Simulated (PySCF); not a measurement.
C$_{4}$H$_{13}$NSi (SiHMe2(NHEt))

```xyz
19

Si    0.2944    0.9672    0.1875
H     0.0692    1.1299    1.6699
C     2.1141    0.5747   -0.0522
H     2.3378    0.3874   -1.1140
H     2.4235   -0.3101    0.5256
H     2.7317    1.4208    0.2890
C    -0.1891    2.5769   -0.6453
H     0.4219    3.4099   -0.2638
H    -1.2445    2.8272   -0.4527
H    -0.0449    2.5129   -1.7350
N    -0.6640   -0.2919   -0.5375
C    -0.5165   -1.7055   -0.2712
C    -1.3284   -2.2193    0.9109
H    -1.6097   -0.0375   -0.8059
H    -0.7803   -2.2852   -1.1755
H     0.5529   -1.9149   -0.0980
H    -1.0454   -1.6988    1.8393
H    -1.1795   -3.3004    1.0627
H    -2.4058   -2.0498    0.7508
```

Geometry: PBE0-D3(BJ)/def2-SVP.

Theory: PySCF 2.14.0, PBE0/pcSseg-1, SCF density, gas phase, non-relativistic.

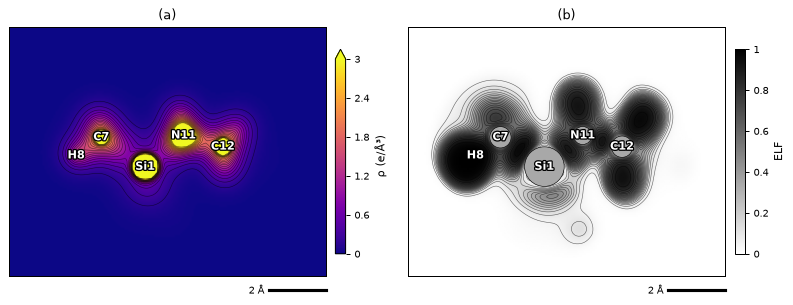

Figure 1. (a) total electron density; (b) ELF on the plane of atoms Si1, N11 and C12. Grey discs cover the atomic cores in the ELF map.

Question: Describe what can be read from this map.

Answer:
- The plane passes through Si, C, H and N nuclei.
- C–N (1.45 Å): ρ at the midpoint is about 1.9 e/Å³; the ELF peaks at about 0.90 between the atoms, as expected for localised, covalent bonding.
- Si–N (1.74 Å): ρ at the midpoint is about 1.1 e/Å³; the ELF peaks at about 0.90 between the atoms; a shared but strongly polarised pair.
- C–Si (1.88 Å): ρ is about 0.96 e/Å³ halfway; the ELF peaks at about 0.95 between the atoms, as expected for localised, covalent bonding.
- C–H (1.10 Å): the density is about 1.9 e/Å³ at the midpoint; the ELF climbs to about 1 towards the hydrogen, as it does in any bond to H (an ordinary covalent bond to hydrogen).

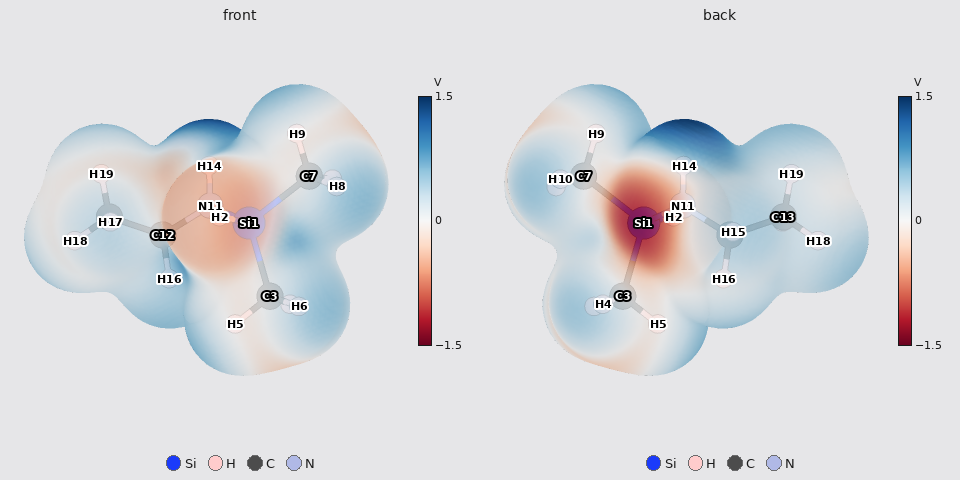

Figure 2. The electrostatic potential painted on the density surface at 0.002 e/bohr³, seen from the front and from behind; the colour scale runs from red (negative) to blue (positive).

Question: Describe the electrostatic potential map.

Answer: The most negative region (about −1.2 V, or −28 kcal/mol for a unit charge) lies over N11, the most positive (about +1.4 V, or +32 kcal/mol for a unit charge) over H14. N11 is a likely acceptor of a hydrogen bond.

Cost: the PBE0/pcSseg-1 NMR shielding run behind this (19 atoms in its input) needed 46 s (wall time) on one thread of AMD EPYC, with a peak memory of 1.1 GiB. The host was shared, so the time is rough.
